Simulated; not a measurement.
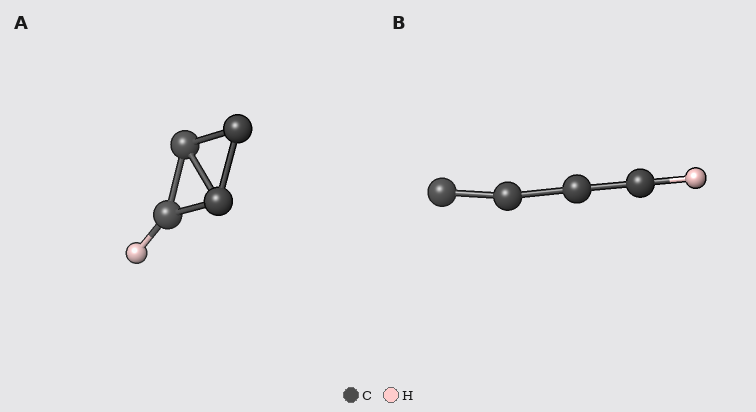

2 stationary structures of one formula. The species is neutral and a spin doublet. Geometries: PBE0-D4/def2-TZVP. Electronic energies: B3LYP-D4/def2-TZVPP, without zero-point energy. No frequency run is at hand to confirm each as a minimum.

**Which is lowest in energy, and by how much?**

B is lowest; A lies 32.1 kcal/mol above it (C2v).

Give E(B) − E(A) in kcal/mol at these levels too: r2SCAN-D4/def2-TZVPP; B3LYP-D4/def2-TZVPP; UHF-CCSD(T) (frozen core)/def2-TZVPP; ωB97M-V/def2-TZVPP; PBE0-D4/def2-TZVP; PBE0-D4/def2-TZVPP; PBE-D4/def2-TZVPP.

| level | E(B) − E(A) (kcal/mol) |
| --- | --- |
| r2SCAN-D4/def2-TZVPP | −22.8 |
| B3LYP-D4/def2-TZVPP | −32.1 |
| UHF-CCSD(T) (frozen core)/def2-TZVPP | −16.9 |
| ωB97M-V/def2-TZVPP | −23.3 |
| PBE0-D4/def2-TZVP | −20.7 |
| PBE0-D4/def2-TZVPP | −20.7 |
| PBE-D4/def2-TZVPP | −24.7 |

The determinant isn't a pure spin state (⟨S²⟩ up to 1.99).

Cost: 14 timed runs behind this (inputs of 5 atoms) took 1.6 to 30 s of wall time each (median 6.3 s), on 2 threads of Arm Neoverse V2. The hosts were shared, and the program was a development build.
